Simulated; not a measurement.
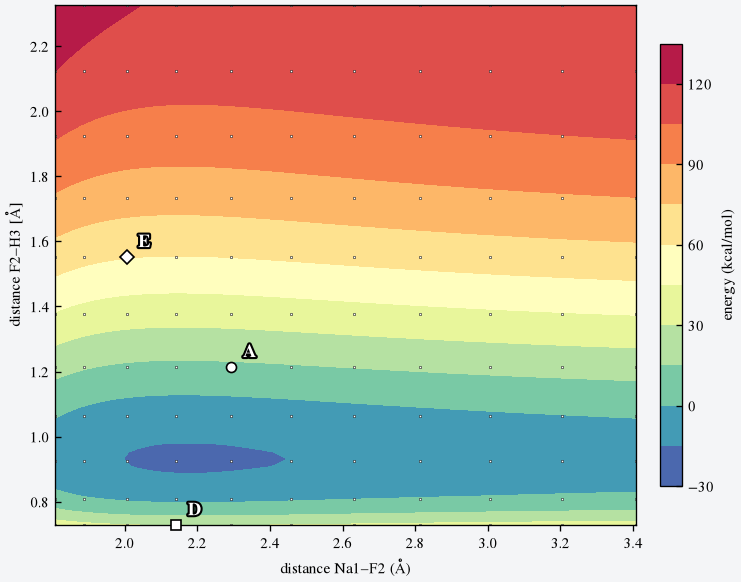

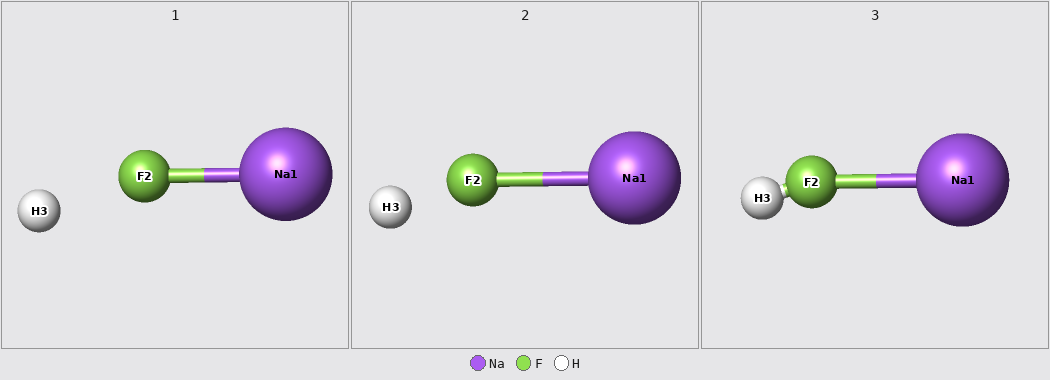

The system Na⁺ + FH. Coordinates scanned: (1) distance Na1–F2; (2) distance F2–H3. Nothing is relaxed (the angle Na1–F2–H3 is fixed at 160 degrees). The grid has 11 × 11 points. Energies: kcal/mol, counted from Na with charge +1 far from the relaxed FH (each part in its own basis). The restricted reference is unstable at some or all points, so the energies there are unreliable. The calculation used an electronic-structure code, RHF-CCSD(T), frozen core/def2-TZVPD.

In the figure: filled contours, dots at the grid points, lettered points. Between grid points the surface is interpolated. The numbered pictures are the structures at these points, in random order.

Question: Which structure belongs to which point?

Answer: A is structure 2: distance Na1–F2 = 2.294 Å, distance F2–H3 = 1.214 Å, 12 kcal/mol; D is structure 3: distance Na1–F2 = 2.142 Å, distance F2–H3 = 0.728 Å, 29 kcal/mol; E is structure 1: distance Na1–F2 = 2.005 Å, distance F2–H3 = 1.552 Å, 61 kcal/mol.

The CCSD(T)/def2-TZVPD run behind this (3 atoms in its input) took 38 min of wall time on one thread of Arm Neoverse V1. Command: `dft run input.yaml --threads 1 --pin off --max-ram 2560MiB --backend cpu --events-out ev --progress --plain --runs-dir out`. The host was shared, so the time is rough. The program was a development build.
